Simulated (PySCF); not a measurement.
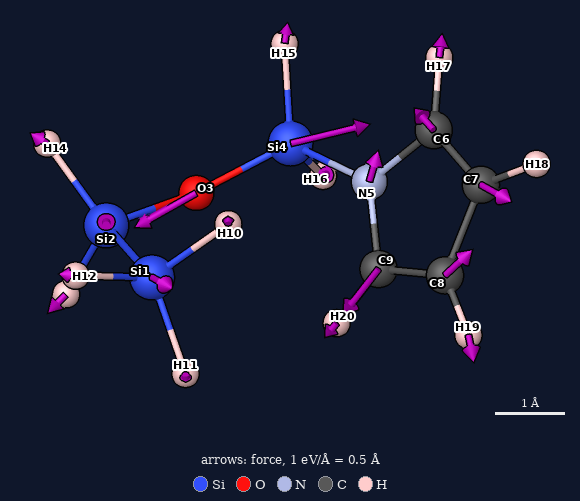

Starting geometry of C$_{4}$H$_{11}$NOSi$_{3}$ with the computed forces as purple arrows. Style: ball-and-stick. Shown from a free direction.

The start comes from GFN2-xTB. Its atoms were then displaced at random by about 0.01 Å.

Method: PBE0-D3(BJ)/def2-SVP geometry optimisation, gas phase in PySCF. 

### What follows when this structure is relaxed?

It isn't relaxed: the largest force vector, on a Si atom, is 2.45 eV/Å. The final displacements have little in common with the starting forces (cosine between the two patterns 0.00). An H atom moves most after the best rigid fit: 1.01 Å. By element the largest moves are H 1.01 Å, C 0.60 Å, Si 0.42 Å, O 0.23 Å, N 0.18 Å. Some distances before and after: O–Si 1.563 → 1.645 Å, Si–Si 2.279 → 2.348 Å, H–Si 1.466 → 1.498 Å, C–N 1.353 → 1.382 Å. Among the angles between lasting bonds that change: Si–O–Si 155.3° → 142.8°, O–Si–H 100.6° → 107.0°, H–Si–H 104.4° → 110.5°. Among other motions, torsion angles change about N–Si by about 35°, O–Si by about 25°, Si–Si by about 25°. The energy falls by 11.9 kcal/mol in 19 geometry steps. Cost: 17 min on 1 thread of Intel(R) Xeon(R) Processor @ 2.50GHz (shared host).
